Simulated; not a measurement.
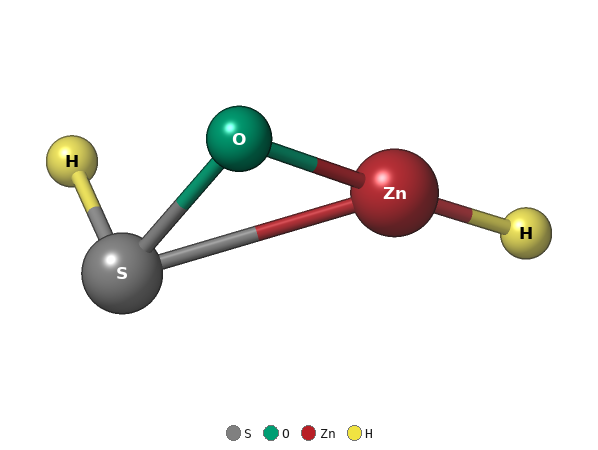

The structure as it stands in the input.

Input:

```yaml
crystal:
  periodic: [false, false, false]
  atoms:
    - {symbol: S, position_ang: [-0.836859, -1.042268, -0.162502]}
    - {symbol: O, position_ang: [-0.239641, -0.223299, 1.106347]}
    - {symbol: Zn, position_ang: [0.908248, 0.374372, 0.185429]}
    - {symbol: H, position_ang: [-1.702236, -0.002126, -0.590372]}
    - {symbol: H, position_ang: [1.870488, 0.893320, -0.538903]}
basis:
  gaussian: {orbitals: def2-SVP}
hamiltonian: {xc: pbe, dispersion: d4}
relax: {f_tol: 0.03, max_steps: 250}
```

Command:

```sh
dft run in.yaml --threads 2 --pin off --events-out ev --progress --plain --max-ram 4352MiB
```

Result (its end):

```
mean field -61307.55280754 eV, -2253.0110099251 hartree, gradient 4.9e-5 eV, S^2 0.000000; 1 other end points of the search recorded, 0 dependent functions left out
the calculation of the forces begins
reference -61307.55285101 eV, -2253.0110115229 hartree; 28, 28 occupied and 45, 45 virtual orbitals, 822 factors
Total energy: -61307.64454413 eV, -2253.0143811829 hartree
Atom 0 at    -1.102439    -1.108172    -0.172522 Å, force     0.006187    -0.003662     0.004730 eV/Å
Atom 1 at    -0.307763    -0.234804     1.060219 Å, force    -0.014738    -0.002557    -0.014864 eV/Å
Atom 2 at     1.131866     0.462039     0.172766 Å, force     0.000659     0.002878    -0.000190 eV/Å
Atom 3 at    -2.060401    -0.189317    -0.543464 Å, force     0.005866     0.004076     0.010026 eV/Å
Atom 4 at     2.338737     1.070253    -0.517001 Å, force     0.002026    -0.000734     0.000298 eV/Å
Dipole moment:     0.109209     0.219935    -0.244861 e Å
```

Timing: the run behind this (5 atoms in its input) took 10 s on 2 threads of Arm Neoverse V1. The host was shared, and the program was a development build.
